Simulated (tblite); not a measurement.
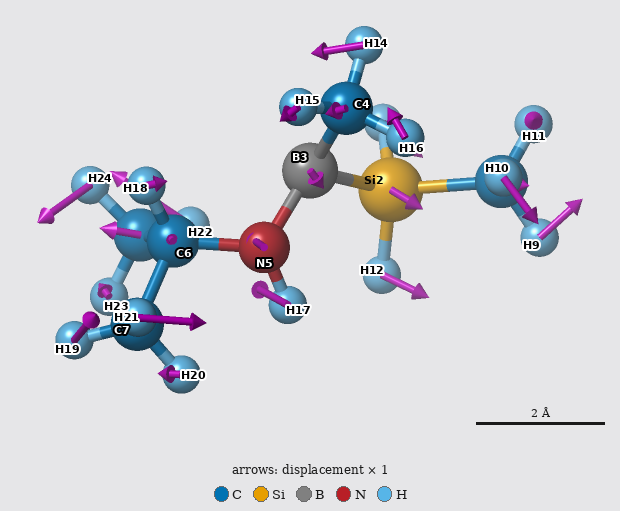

This is a relaxation of C5H16BNSi. The starting structure is drawn; purple arrows show the displacements, at their true length. The two geometries are superimposed by the best rigid fit.

A ball-and-stick model, seen from a free direction.

Theory: GFN2-xTB geometry optimisation, gas phase in tblite. 

### What happened in the run?

The atom that moves furthest after the best rigid fit is an H atom (1.58 Å). Largest moves by element: H 1.58 Å, N 0.93 Å, C 0.69 Å, Si 0.61 Å, B 0.40 Å. Near-neighbour distances that change, for instance: B–N 1.505 → 1.385 Å, C–Si 1.864 → 1.907 Å, H–N 1.047 → 1.012 Å, C–C 1.496 → 1.529 Å. Bond angles that change, for instance: B–N–C 113.3° → 130.8°, H–Si–H 112.2° → 102.9°, B–C–H 106.6° → 115.0°. Among other motions, groups turn about C–Si by about 50°, C–C by about 50°, C–C by about 25°. After 148 geometry steps the energy has fallen by 192.1 kJ/mol.

Timing: a run of the GFN2-xTB geometry optimisation behind this (24 atoms in its input) took 2.2 s on one thread of Arm Neoverse N1, with a peak memory of 0.18 GiB. The host was shared, so the time is rough.
